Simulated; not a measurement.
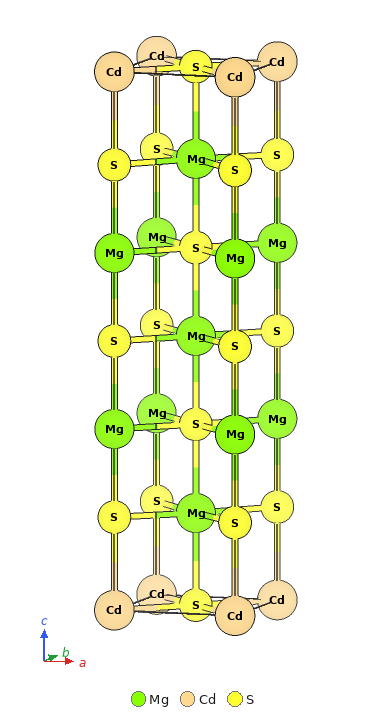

Figure: ball-and-stick view slightly off an axis. The wireframe shows the conventional unit cell.

Mg5CdS6, space group P4/mmm (No. 123), a = 3.735 Å, b = 3.735 Å, c = 15.865 Å, α = 90.00°, β = 90.00°, γ = 90.00°. The structure was taken from a structure type filled with these elements by a generator (whether the compound takes this form wasn't checked). Earlier steps of the study, as a rule a relaxation of our own, may have changed the cell and positions, so they can lie some per cent off the listed ones. It was the input of a calculation with the program.

This one geometry was computed with an electronic-structure code (DFT, plane waves, PAW) at three levels of theory: r2SCAN, PBE and PBEsol.

Q: Which level gives the highest pressure at this volume, and what does that say about its equilibrium volume?

A: Highest: PBE (0.0 GPa), which points to the largest equilibrium volume. Lowest, with the smallest volume: PBEsol (-2.4 GPa). Levels within 0.5 GPa of each other can't be told apart.

Q: How does the band gap change with the level of theory?

A: PBEsol: a gap of 1.07 eV, indirect; PBE: a gap of 1.18 eV, indirect; r2SCAN: a gap of 1.67 eV, indirect.

Q: Collect the results in a table.

A:
| level | cutoff (eV) | k-mesh of the run's cell | gap (eV) | pressure (GPa) |
| --- | --- | --- | --- | --- |
| r2SCAN | 500 | 8×8×2 | 1.67 | -1.3 |
| PBE | 420 | 8×8×2 | 1.18 | 0.0 |
| PBEsol | 420 | 8×8×2 | 1.07 | -2.4 |

Gaps are taken on the k-mesh, the band path or extra points of each run.

Wall time of the runs with 12 atoms in the input: PBEsol single point, 16 s; PBE single point, 19 s; r2SCAN single point, 27 s. They ran on 4 threads of Intel Xeon 6975P-C (Granite Rapids). Launch command: `dft run input.yaml --threads 4 --pin off --max-ram 8192MiB --backend cpu --events-out ev --progress --plain --runs-dir out`. The times give a sense of scale, and aren't a controlled comparison. The hosts were shared, so the times are rough. The program was a development build.
